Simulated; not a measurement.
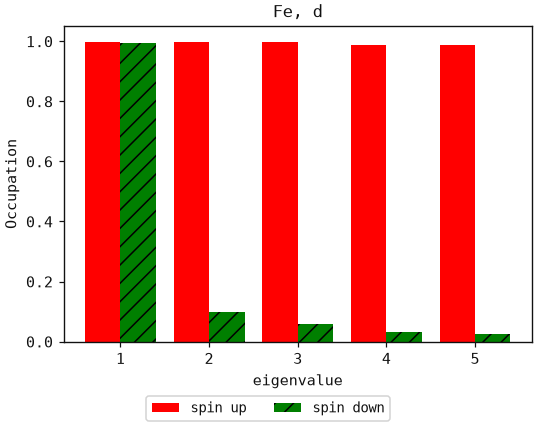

Eigenvalues of the local occupation matrix of the d shell (Löwdin-orthogonalised atomic projectors).

Structure: FeSnF₆, space group P-1, 8 atoms in the cell, a structure borrowed from another compound; a = 5.37 Å, b = 5.05 Å, c = 5.11 Å, α = 61.62°, β = 62.46°, γ = 89.83°.

Level of theory: DFT with r2SCAN, PAW plane waves, Ueff = 3.16 eV on Fe d, spin-polarised, 4×4×5 k mesh.

What configuration do these occupations show?

Counting eigenvalues over 0.6 as filled, Fe has 6 filled d states (d⁶), 5 up and 1 down, high spin; the eigenvalues sum to 6.2. The small eigenvalues come from mixing with neighbours' orbitals.

The structure was built from a prototype or by substitution, so it need not be a known phase. The cell is at 11 GPa in this functional.

Timing: the run behind this (8 atoms in its input) took 85 s of wall time on one thread (processor not recorded). The program was a development build.
